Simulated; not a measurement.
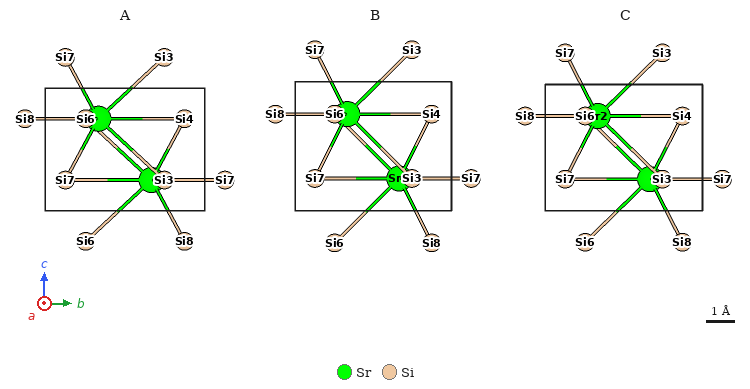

3 geometries from one relaxation of crystalline SrSi3 (built on the Ni3Sn (D0_19)_194 type), in shuffled order. Style: ball-and-stick. Shown: the cell of the calculation, along the a axis.

Case: Ni3Sn (D0_19) type (P6_3/mmc, No. 194).

All numbers below come from DFT PBE, scalar-relativistic, plane waves, PAW. Settings: plane-wave cutoff 420 eV; k-point mesh 6 × 6 × 8; occupations gaussian; smearing width 0.1 eV; no spin polarisation; cell and atoms relaxed; force threshold 0.01 eV/Å; at most 80 steps.

Q: Order the frames from highest to lowest energy.

A: A, C, B. They are steps 0, 1, 6, at +0.227 eV per cell of the calculation, +58.8 meV per cell of the calculation relative to the last. The largest moves relative to the cell, 0.005 Å, are those of Si atoms. Sr stays in place. The volume changes by +0.7 %, with a = b 6.663 → 6.524 Å (−2.1 %), c 4.433 → 4.656 Å (+5.0 %). Near-neighbour distances that change, for instance: Si–Sr 3.363 → 3.294 Å, Si–Si 2.535 → 2.473 Å, Si–Sr 3.255 → 3.300 Å. Among the angles between lasting bonds that change: Sr–Si–Sr 85.8° → 89.7°. The space group stays P6_3/mmc (No. 194). After 3 accepted moves (6 points after the start) the energy has fallen by 0.227 eV per cell of the calculation. The largest force component goes from 0.11 to 0.0033 eV/Å. The pressure goes from 0.39 to −0.02 GPa. The line search rejected the trial steps at points 2, 4 of the run, counted from 0. At 1 point the geometry stayed and the basis and grid were re-selected for the new cell (energy shift of 0.8 meV per cell of the calculation at most each time).

The PBE cell relaxation behind this (8 atoms in its input) took 93 s of wall time on one thread of Arm Neoverse V1, with a peak memory of 0.46 GiB. Command: `dft run input.yaml --threads 1 --pin off --max-ram 2560MiB --backend cpu --events-out ev --progress --plain --runs-dir out`. The host was shared with other jobs. The program was a development build.
